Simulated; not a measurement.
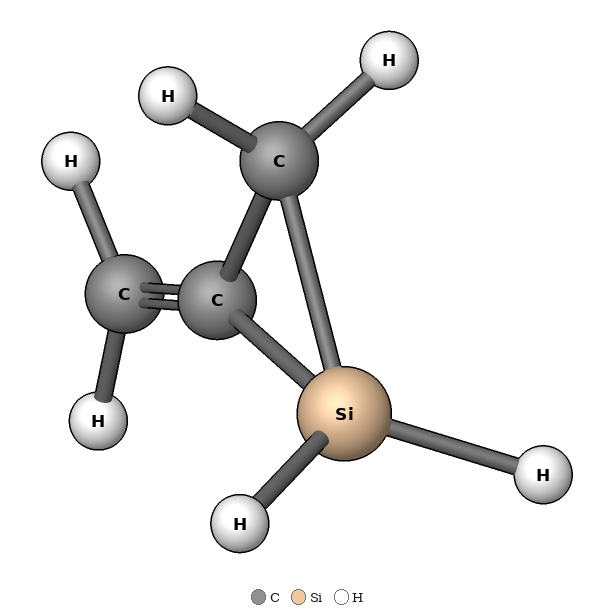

Harmonic vibrations computed with RKS PBE0-D4/def2-TZVP at a stationary point of the same level.

**How many imaginary frequencies does it have?**

A minimum: no imaginary frequency, and the lowest mode lies at 165 cm⁻¹.

**How many vibrational modes are there, and where do they lie?**

24 modes: 165, 311, 449, 518, 615, 650, 676, 693, 800, 886, 947, 966, 968, 1038, 1117, 1393, 1448, 1760, 2248, 2267, 3097, 3122, 3171, 3210 cm⁻¹.

The PBE0-D4/def2-TZVP vibrational analysis behind this (10 atoms in its input) needed 2.2 min of wall time on 2 threads of Arm Neoverse V2. The host was shared, and the program was a development build.
